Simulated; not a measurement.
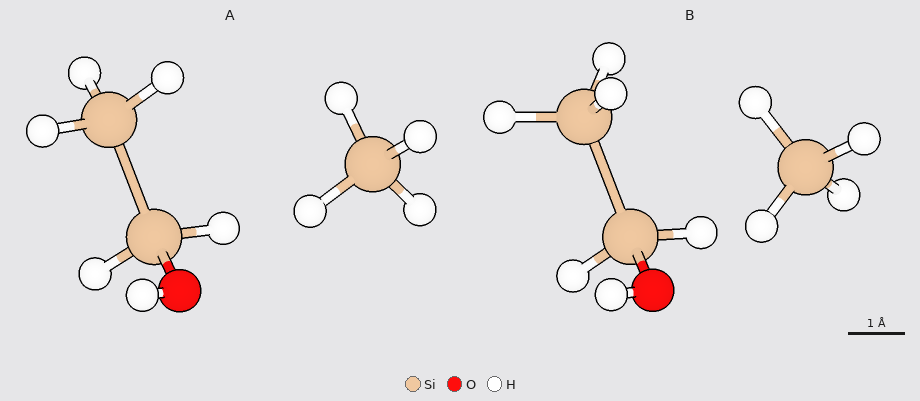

Two geometries of Si₃H₁₀O, drawn at one scale. One is the start of a relaxation, the other its converged end. Style: ball-and-stick. Shown face on.

The calculation used an electronic-structure code, RKS PBE/def2-SVP. (no spin polarisation; force threshold 0.03 eV/Å; at most 50 steps)

Q: Which of the two is the end point?

A: Structure A is the relaxed one. The run was meant to prepare an end point of a later path (reaction) calculation, from a guessed geometry; whether the relaxed structure still is that end point isn't judged here. The energy falls by 4.12 kcal/mol in 19 accepted moves (20 points after the start). The largest force component goes from 1.1 to 0.019 eV/Å. The line search rejected the trial step at point 6 of the run, counted from 0. The forces were under the threshold at step 14 (counted from 0), but the run went on from there. An H atom moves most after the best rigid fit: 1.20 Å. By element the largest moves are H 1.20 Å, Si 0.54 Å, O 0.36 Å. Near-neighbour distances that change, for instance: H–Si 1.453 → 1.503 Å, O–Si 1.737 → 1.693 Å, H–Si 1.516 → 1.504 Å, Si–Si 2.372 → 2.363 Å. Among the angles between lasting bonds that change: Si–O–H 112.6° → 115.0°. Among other motions, groups turn about Si–Si by about 35°.

Limits of the set-up: the start holds two separate molecules, 2.3 Å apart at their closest, whose relative position is a soft coordinate and is computed without a dispersion correction.

The PBE/def2-SVP relaxation behind this (14 atoms in its input) needed 37 s on 2 threads of AMD EPYC 9B14 (Zen 4), with a peak memory of 0.17 GiB. The command was `dft run input.yaml --threads 2 --pin off --max-ram 3072MiB --backend cpu --events-out ev --progress --plain --runs-dir out`. The host was shared, and the program was a development build.
